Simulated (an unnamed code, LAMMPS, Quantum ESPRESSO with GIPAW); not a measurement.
# NMR parameters of a model of aluminoborate glass, Al2B8Ca2Li4O19, part 2 of 3

LAMMPS, the unnamed code and Quantum ESPRESSO with GIPAW; PBE.

So far: A classical quench; DFT relaxation.

**2. DFT relaxation (continued)**

Level of this step: DFT, PBE, plane-wave PAW, default files, scalar-relativistic, relaxation (unnamed code).

Relaxation path:

| step | energy less that of the first step (eV) | largest force component (eV/Å) | pressure (GPa) | volume (Å³) |
| --- | --- | --- | --- | --- |
| 1 | 0.0000 | 1.8189 | -2.33 | 381.99 |
| 2 | -1.0008 | 1.0696 | -0.27 | 375.36 |
| 3 | -1.3409 | 0.6350 | 0.65 | 372.47 |
| 4 | -1.5183 | 0.5731 | 0.14 | 373.53 |
| 5 | -1.5948 | 0.4958 | -0.51 | 374.65 |
| 6 | -1.5590 | 1.2857 | 0.46 | 373.34 |
| 7 | -1.6861 | 0.1502 | -0.22 | 374.84 |
| 8 | -1.7149 | 0.1867 | -0.05 | 373.82 |
| 9 | -1.7238 | 0.1243 | 0.06 | 373.68 |
| 10 | -1.7305 | 0.1005 | 0.11 | 373.66 |
| 11 | -1.7340 | 0.0865 | -0.02 | 373.92 |
| 12 | -1.7359 | 0.0757 | -0.08 | 373.95 |
| 13 | -1.7378 | 0.0782 | -0.04 | 373.93 |
| 14 | -1.7392 | 0.0634 | -0.03 | 373.74 |
| 15 | -1.7403 | 0.0447 | -0.01 | 373.92 |
| 16 | -1.7409 | 0.0316 | 0.00 | 373.95 |
| 17* | -1.6784 | 0.0315 | -0.14 | 373.95 |

Relaxation steps marked * repeat the geometry before them on a plane-wave basis chosen anew for their cell, so energy and pressure can jump there. Relaxation step 6 was tried and not accepted.

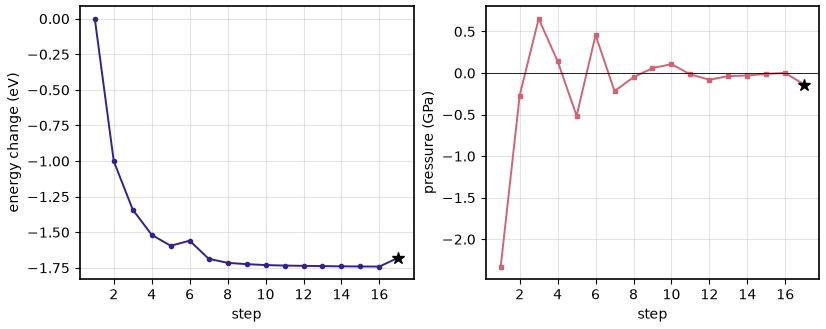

Energy and pressure along the relaxation. Stars mark steps on a basis chosen anew.

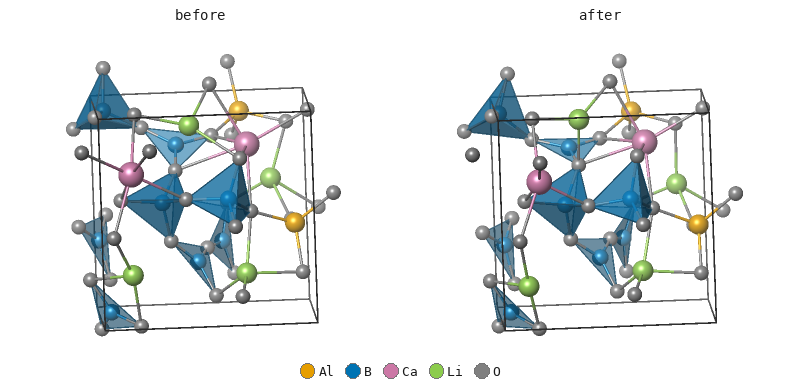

The structure before and after the relaxation, drawn at the same scale. Bonds to atoms that aren't drawn are left out.

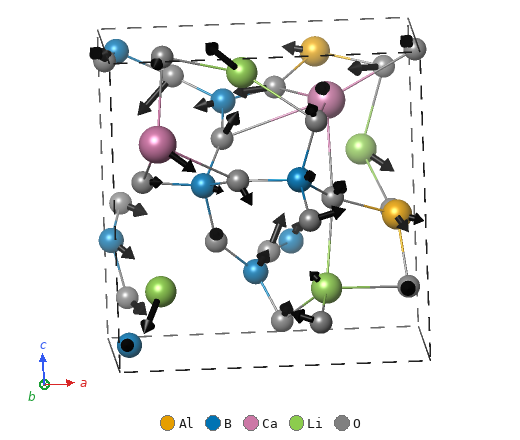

Displacements in the relaxation, exaggerated, measured against the changing cell; the longest in the cell stands for 0.60 Å. Bonds to atoms that aren't drawn are left out. Some periodic images of atoms are drawn too.

```csv
cell as run,before,after,change
a (Å),7.256,7.204,-0.7 %
b (Å),7.256,7.204,-0.7 %
c (Å),7.256,7.204,-0.7 %
volume (Å³/atom),10.91,10.68,-2.1 %
```

The atoms that moved most (Å, as changes of fractional coordinates times the final cell):

```csv
atom,dx,dy,dz,length
Li13,-0.294,0.476,0.216,0.600
Li15,-0.167,-0.348,-0.315,0.498
O34,-0.329,-0.111,-0.331,0.480
O35,-0.327,-0.266,0.018,0.422
O33,-0.355,0.152,-0.051,0.390
O26,0.141,0.081,0.312,0.352
Ca11,0.275,-0.029,-0.212,0.349
O19,0.136,-0.176,0.245,0.331
```

Final coordinates:

```
Al B Ca Li O
1.0
     7.20448    0.00000    0.00000
     0.00000    7.20448    0.00000
     0.00000    0.00000    7.20448
Al B Ca Li O
2 8 2 4 19
Direct
  0.94626 0.42409 0.42250
  0.66483 0.96493 0.91132
  0.35527 0.69711 0.78096
  0.02945 0.73499 0.95095
  0.03789 0.80343 0.31730
  0.60667 0.93449 0.31583
  0.31874 0.40574 0.54289
  0.48188 0.58565 0.26521
  0.62053 0.19923 0.58284
  0.04299 0.36550 0.04558
  0.18716 0.07480 0.69404
  0.70794 0.52528 0.81261
  0.39427 0.35787 0.95211
  0.67075 0.28134 0.22932
  0.12170 0.08650 0.19749
  0.86418 0.85986 0.57101
  0.94769 0.30855 0.20454
  0.61907 0.02561 0.14647
  0.39211 0.51888 0.71664
  0.34224 0.50243 0.36760
  0.65848 0.17675 0.78749
  0.17005 0.24421 0.97654
  0.08298 0.95126 0.42667
  0.72950 0.35943 0.51665
  0.67075 0.02095 0.47755
  0.53859 0.75874 0.33266
  0.98915 0.53243 0.96345
  0.12513 0.36118 0.57043
  0.93150 0.66448 0.39515
  0.55330 0.49956 0.11111
  0.42223 0.22767 0.55341
  0.08060 0.81925 0.12871
  0.50673 0.80788 0.80801
  0.18343 0.76753 0.81783
  0.86700 0.82872 0.86234
```

**3. Electric field gradients**

Nuclei with spin above ½ feel the field gradient, which sets the width and offset of their lines. It is a ground-state property, so one SCF run gives it.

This step: DFT, PBE, plane waves, default PAW files, scalar-relativistic, field gradients, on the relaxed atoms.

The input, input.yaml:

```yaml
crystal:
  lattice:
    - [7.2044801, 0.0, 0.0]
    - [0.0, 7.2044801, 0.0]
    - [0.0, 0.0, 7.2044801]
  atoms:
    - { symbol: Al, position: [0.94626375, 0.42408645, 0.42249734] }
    - { symbol: Al, position: [0.66483283, 0.96493265, 0.91132114] }
[... 27 atom lines left out ...]
    - { symbol: O, position: [0.55329682, 0.49956161, 0.11111238] }
    - { symbol: O, position: [0.42222838, 0.22767288, 0.55340544] }
    - { symbol: O, position: [0.08060379, 0.81924919, 0.12871298] }
    - { symbol: O, position: [0.5067306, 0.80788202, 0.80800538] }
    - { symbol: O, position: [0.18342851, 0.76753228, 0.81782691] }
    - { symbol: O, position: [0.8670018, 0.82871898, 0.86233989] }
  symmetry: { detect: false }
kpoints:
  mp_grid: { grid: [2, 2, 2] }
scf:
  occupations: { method: fixed }
hamiltonian:
  xc: pbe
  pseudopotentials: { kind: paw, frozen_core: stored }
output:
  forces: true
  stress: true
  efg:
    quadrupole_moments_barn: { Al: 0.1466, B: 0.04059, Ca: -0.0408, Li: -0.0401, O: -0.02558 }
```

The run is started by

```console
$ dft run input.yaml --threads 2 --pin off --max-ram 5120MiB --backend cpu --events-out ev --progress --plain --runs-dir out
```

Numbers of over 12 decimals in the logs are rounded to 6 here.

Output:

```text
[... set-up, SCF cycles and energies left out ...]
--- PAW observables at the nuclei: V_zz in 10²¹ V/m², potentials from the cell's mean, atoms counted from 1 ---
  atom   1  Al V_zz =    -1.562619   η = 0.7194   by run symmetry: not_imposed   C_q = -5.5391 MHz
            electrostatic potential = -1226.729402 V   contact ρ = none
  atom   2  Al V_zz =    +1.318447   η = 0.6883   by run symmetry: not_imposed   C_q = +4.6736 MHz
            electrostatic potential = -1225.853155 V   contact ρ = none
  atom   3  B  V_zz =    +2.679425   η = 0.0211   by run symmetry: not_imposed   C_q = +2.6298 MHz
            electrostatic potential = -320.165332 V   contact ρ = none
  atom   4  B  V_zz =    +0.440822   η = 0.4366   by run symmetry: not_imposed   C_q = +0.4326 MHz
            electrostatic potential = -319.054627 V   contact ρ = none
  atom   5  B  V_zz =    +2.404605   η = 0.3549   by run symmetry: not_imposed   C_q = +2.3600 MHz
            electrostatic potential = -320.865683 V   contact ρ = none
  atom   6  B  V_zz =    +2.463004   η = 0.0983   by run symmetry: not_imposed   C_q = +2.4173 MHz
            electrostatic potential = -319.972074 V   contact ρ = none
  atom   7  B  V_zz =    +0.882026   η = 0.5759   by run symmetry: not_imposed   C_q = +0.8657 MHz
            electrostatic potential = -319.757829 V   contact ρ = none
  atom   8  B  V_zz =    +2.538269   η = 0.3694   by run symmetry: not_imposed   C_q = +2.4912 MHz
            electrostatic potential = -320.442296 V   contact ρ = none
  atom   9  B  V_zz =    +0.575061   η = 0.5355   by run symmetry: not_imposed   C_q = +0.5644 MHz
            electrostatic potential = -319.673995 V   contact ρ = none
  atom  10  B  V_zz =    +2.703950   η = 0.3250   by run symmetry: not_imposed   C_q = +2.6538 MHz
            electrostatic potential = -320.376848 V   contact ρ = none
  atom  11  Ca V_zz =    +5.892351   η = 0.2614   by run symmetry: not_imposed   C_q = -5.8130 MHz
            electrostatic potential = -2212.441688 V   contact ρ = none
  atom  12  Ca V_zz =    +3.721080   η = 0.9646   by run symmetry: not_imposed   C_q = -3.6710 MHz
            electrostatic potential = -2211.996870 V   contact ρ = none
  atom  13  Li V_zz =    -0.305516   η = 0.8667   by run symmetry: not_imposed   C_q = +0.2962 MHz
            electrostatic potential = -167.729739 V   contact ρ = none
  atom  14  Li V_zz =    -0.160176   η = 0.8502   by run symmetry: not_imposed   C_q = +0.1553 MHz
            electrostatic potential = -167.674903 V   contact ρ = none
  atom  15  Li V_zz =    +0.284947   η = 0.9412   by run symmetry: not_imposed   C_q = -0.2763 MHz
            electrostatic potential = -168.046132 V   contact ρ = none
  atom  16  Li V_zz =    +0.141054   η = 0.7917   by run symmetry: not_imposed   C_q = -0.1368 MHz
            electrostatic potential = -167.696502 V   contact ρ = none
  atom  17  O  V_zz =    -7.062842   η = 0.8721   by run symmetry: not_imposed   C_q = +4.3685 MHz
            electrostatic potential = -619.454436 V   contact ρ = none
  atom  18  O  V_zz =    +7.651024   η = 0.6960   by run symmetry: not_imposed   C_q = -4.7323 MHz
            electrostatic potential = -619.119410 V   contact ρ = none
  atom  19  O  V_zz =    +9.458637   η = 0.9306   by run symmetry: not_imposed   C_q = -5.8504 MHz
            electrostatic potential = -619.176869 V   contact ρ = none
  atom  20  O  V_zz =   +11.210846   η = 0.7809   by run symmetry: not_imposed   C_q = -6.9342 MHz
            electrostatic potential = -619.875749 V   contact ρ = none
  atom  21  O  V_zz =    +7.068145   η = 0.5537   by run symmetry: not_imposed   C_q = -4.3718 MHz
            electrostatic potential = -619.692779 V   contact ρ = none
  atom  22  O  V_zz =    -7.228962   η = 0.5859   by run symmetry: not_imposed   C_q = +4.4713 MHz
            electrostatic potential = -619.977477 V   contact ρ = none
  atom  23  O  V_zz =    +5.272437   η = 0.9931   by run symmetry: not_imposed   C_q = -3.2611 MHz
            electrostatic potential = -620.429699 V   contact ρ = none
  atom  24  O  V_zz =    +8.134102   η = 0.3041   by run symmetry: not_imposed   C_q = -5.0311 MHz
            electrostatic potential = -619.850010 V   contact ρ = none
  atom  25  O  V_zz =   +11.175439   η = 0.7489   by run symmetry: not_imposed   C_q = -6.9123 MHz
[...]
atom  26  O  V_zz =   +11.393227   η = 0.5722   by run symmetry: not_imposed   C_q = -7.0470 MHz
[...]
atom  27  O  V_zz =   +11.697174   η = 0.8640   by run symmetry: not_imposed   C_q = -7.2350 MHz
[...]
atom  28  O  V_zz =    +7.902938   η = 0.3422   by run symmetry: not_imposed   C_q = -4.8881 MHz
            electrostatic potential = -620.268908 V   contact ρ = none
  atom  29  O  V_zz =    +7.446767   η = 0.7723   by run symmetry: not_imposed   C_q = -4.6060 MHz
            electrostatic potential = -619.735889 V   contact ρ = none
  atom  30  O  V_zz =    -7.115709   η = 0.8032   by run symmetry: not_imposed   C_q = +4.4012 MHz
            electrostatic potential = -620.039910 V   contact ρ = none
  atom  31  O  V_zz =    +9.780723   η = 0.5506   by run symmetry: not_imposed   C_q = -6.0496 MHz
            electrostatic potential = -619.946939 V   contact ρ = none
  atom  32  O  V_zz =   +10.673525   η = 0.0585   by run symmetry: not_imposed   C_q = -6.6018 MHz
            electrostatic potential = -619.365932 V   contact ρ = none
  atom  33  O  V_zz =    +7.483840   η = 0.7327   by run symmetry: not_imposed   C_q = -4.6289 MHz
            electrostatic potential = -619.276240 V   contact ρ = none
  atom  34  O  V_zz =   +10.626615   η = 0.8500   by run symmetry: not_imposed   C_q = -6.5728 MHz
            electrostatic potential = -619.199511 V   contact ρ = none
  atom  35  O  V_zz =    +7.745144   η = 0.2438   by run symmetry: not_imposed   C_q = -4.7905 MHz
            electrostatic potential = -619.336322 V   contact ρ = none
```

Wall time 13 s (2 threads of Intel Xeon at 2.30GHz, shared host); peak memory 0.96 GiB; 19 s of CPU time.

The largest coupling is 7.2 MHz, on O27 (bridging B-O-B).

**4. Ground state in pw.x**

gipaw.x reads the ground state of pw.x, so the SCF is repeated there with files that carry the core reconstruction and a tight threshold. One k-point at (¼, ¼, ¼) stands for the zone, which converges faster than Γ at the same cost.

A patched development version of Quantum ESPRESSO. The PAW files were made with ld1.x from the pslibrary 1.0.0 recipes, with GIPAW reconstruction switched on.

The input, scf.in:

```
&control
  calculation = 'scf'
  prefix = 'x'
  outdir = './tmp/'
  pseudo_dir = './'
/
&system
  ibrav = 0
  nat = 35
  ntyp = 5
  ecutwfc = 50
  ecutrho = 330
  nbnd = 88
  nosym = .true.
/
&electrons
  conv_thr = 1.0d-09
  mixing_beta = 0.7
  electron_maxstep = 100
/
ATOMIC_SPECIES
  Al 26.982 Al.pbe-n-kjpaw_psl.1.0.0-gipaw.UPF
  B 10.810 B.pbe-n-kjpaw_psl.1.0.0-gipaw.UPF
  Ca 40.078 Ca.pbe-spn-kjpaw_psl.1.0.0-gipaw.UPF
  Li 6.940 Li.pbe-sl-kjpaw_psl.1.0.0-gipaw.UPF
  O 15.999 O.pbe-n-kjpaw_psl.1.0.0-gipaw.UPF
CELL_PARAMETERS angstrom
  7.20448010 0.00000000 0.00000000
  0.00000000 7.20448010 -0.00000000
  0.00000000 -0.00000000 7.20448010
ATOMIC_POSITIONS crystal
  Al 0.94626375 0.42408645 0.42249734
  Al 0.66483283 0.96493265 0.91132114
  B 0.35526595 0.69710534 0.78095637
  B 0.02945058 0.73499405 0.95095403
  B 0.03789015 0.80342893 0.31730093
  B 0.60667464 0.93448739 0.31582892
  B 0.31874252 0.40574258 0.54289002
  B 0.48187661 0.58564918 0.26520854
  B 0.62052953 0.19922844 0.58284339
  B 0.04299012 0.36550327 0.04557978
  Ca 0.18716271 0.07479792 0.69404468
  Ca 0.70794151 0.52527701 0.81261389
  Li 0.39427273 0.35786527 0.95211035
  Li 0.67075284 0.28134197 0.22932178
  Li 0.12170197 0.08649840 0.19748726
  Li 0.86418141 0.85986179 0.57101281
  O 0.94769471 0.30855102 0.20453679
  O 0.61907448 0.02560727 0.14647392
  O 0.39211374 0.51888032 0.71663599
  O 0.34223734 0.50242959 0.36759637
  O 0.65847658 0.17675326 0.78748560
  O 0.17005256 0.24420933 0.97653523
  O 0.08298423 0.95126363 0.42667414
  O 0.72950231 0.35943212 0.51664537
  O 0.67074814 0.02094804 0.47754534
  O 0.53858576 0.75873920 0.33266326
  O -0.01084531 0.53243388 0.96345482
  O 0.12512846 0.36117839 0.57043176
  O 0.93149927 0.66448436 0.39515421
  O 0.55329682 0.49956161 0.11111238
  O 0.42222838 0.22767288 0.55340544
  O 0.08060379 0.81924919 0.12871298
  O 0.50673060 0.80788202 0.80800538
  O 0.18342851 0.76753228 0.81782691
  O 0.86700180 0.82871898 0.86233989
K_POINTS crystal
  1
  0.25 0.25 0.25 1
```

The run is started by

```console
$ mpirun -np 4 pw.x -in scf.in > scf.out
```

Output:

```text
WARNING: with nosym the typed k points are used as they stand, and they do not fill a uniform mesh. If they are an irreducible set, use K_POINTS automatic, or type the whole mesh

     bravais-lattice index     =            0
     lattice parameter (alat)  =      13.6145  a.u.
     unit-cell volume          =    2523.5071 (a.u.)^3
     number of atoms/cell      =           35
     number of atomic types    =            5
     number of electrons       =       176.00
     number of Kohn-Sham states=           88
     kinetic-energy cutoff     =      50.0000  Ry
     charge density cutoff     =     330.0000  Ry
     scf convergence threshold =      1.0E-09
     mixing beta               =       0.7000
     number of iterations used =            8  plain     mixing
     Exchange-correlation= SLA-PW-PBX-PBC
                           (   1   4   3   4   0   0   0)
[...]
Al                3.00    26.98200     Al( 1.00)
     B                 3.00    10.81000     B ( 1.00)
     Ca               10.00    40.07800     Ca( 1.00)
     Li                3.00     6.94000     Li( 1.00)
     O                 6.00    15.99900     O ( 1.00)

     No symmetry found
[...]
number of k points=     1
[...]
Dense  grid:   255447 G-vectors     FFT dimensions: (  80,  80,  80)

     Smooth grid:   120665 G-vectors     FFT dimensions: (  64,  64,  64)

     Check: negative core charge=   -0.000004

     Initial potential from superposition of free atoms

     starting charge     175.9650, renormalised to     176.0000
     Starting wfcs are  152 randomized atomic wfcs

     Self-consistent Calculation

     iteration #  1     ecut=    50.00 Ry     beta= 0.70
     Davidson diagonalization with overlap
     ethr =  1.00E-02,  avg # of iterations =  2.0

     negative rho (up, down):  9.196E-07 0.000E+00

     total energy              =   -1288.73262676 Ry
     estimated scf accuracy    <       7.66232849 Ry

     iteration #  2     ecut=    50.00 Ry     beta= 0.70
     Davidson diagonalization with overlap
     ethr =  4.35E-03,  avg # of iterations =  7.0

     negative rho (up, down):  1.623E-04 0.000E+00

     total energy              =   -1292.62378387 Ry
     estimated scf accuracy    <       2.47041638 Ry

     iteration #  3     ecut=    50.00 Ry     beta= 0.70
     Davidson diagonalization with overlap
     ethr =  1.40E-03,  avg # of iterations =  5.0

     negative rho (up, down):  1.073E-04 0.000E+00

     total energy              =   -1292.74108410 Ry
     estimated scf accuracy    <       0.60862567 Ry

     iteration #  4     ecut=    50.00 Ry     beta= 0.70
     Davidson diagonalization with overlap
     ethr =  3.46E-04,  avg # of iterations =  6.0

     negative rho (up, down):  1.296E-04 0.000E+00

     total energy              =   -1293.16480097 Ry
     estimated scf accuracy    <       0.07701382 Ry

     iteration #  5     ecut=    50.00 Ry     beta= 0.70
     Davidson diagonalization with overlap
     ethr =  4.38E-05,  avg # of iterations = 10.0

     negative rho (up, down):  5.560E-05 0.000E+00

     total energy              =   -1293.19917784 Ry
     estimated scf accuracy    <       0.21442870 Ry

     iteration #  6     ecut=    50.00 Ry     beta= 0.70
     Davidson diagonalization with overlap
     ethr =  4.38E-05,  avg # of iterations =  5.0

     negative rho (up, down):  5.367E-05 0.000E+00

     total energy              =   -1293.19746356 Ry
     estimated scf accuracy    <       0.03640699 Ry

[...]
total energy              =   -1293.23774130 Ry
[...]
iteration # 24     ecut=    50.00 Ry     beta= 0.70
     Davidson diagonalization with overlap
     ethr =  8.91E-13,  avg # of iterations = 15.0

     negative rho (up, down):  1.384E-04 0.000E+00

     total energy              =   -1293.23774131 Ry
     estimated scf accuracy    <          5.9E-09 Ry

     iteration # 25     ecut=    50.00 Ry     beta= 0.70
     Davidson diagonalization with overlap
     ethr =  8.91E-13,  avg # of iterations =  2.0

     negative rho (up, down):  1.384E-04 0.000E+00

     total energy              =   -1293.23774130 Ry
     estimated scf accuracy    <          3.7E-09 Ry

     iteration # 26     ecut=    50.00 Ry     beta= 0.70
     Davidson diagonalization with overlap
     ethr =  8.91E-13,  avg # of iterations =  6.0

     negative rho (up, down):  1.384E-04 0.000E+00

     End of self-consistent calculation
     [one-electron energies left out]

!    total energy              =   -1293.23774131 Ry
     total all-electron energy =     -7014.070975 Ry
     estimated scf accuracy    <          1.2E-10 Ry

     The total energy is the sum of the following terms:
     one-electron contribution =    -405.74801499 Ry
     hartree contribution      =     291.99426878 Ry
     xc contribution           =    -211.99065307 Ry
     ewald contribution        =    -554.85842099 Ry
     one-center paw contrib.   =    -412.63492103 Ry

     convergence has been achieved in  26 iterations
[...]
JOB DONE.
```

Hardware: 4 MPI ranks of Arm Neoverse V1, shared host.

(Part 2 of 3 ends here.)

[Banner, clock, file and message-heading lines were taken out of the pw.x and gipaw.x logs.]

[Logs are printed without paths, hosts, clocks, repeated set-up lines and the standing remarks that a program may print on its own settings, such as how far it seeks lower states.]

[Hosts, paths, dates, database ids (printed as entryN), source tags and the programs' standing remarks are cut or masked in the printed files.]

[Where a shifted k mesh is named, it is that of the shielding runs; field gradients and relaxations by the unnamed code can have run on the unshifted mesh.]

[This study's Quantum ESPRESSO runs used a patched development version (8.0dev).]
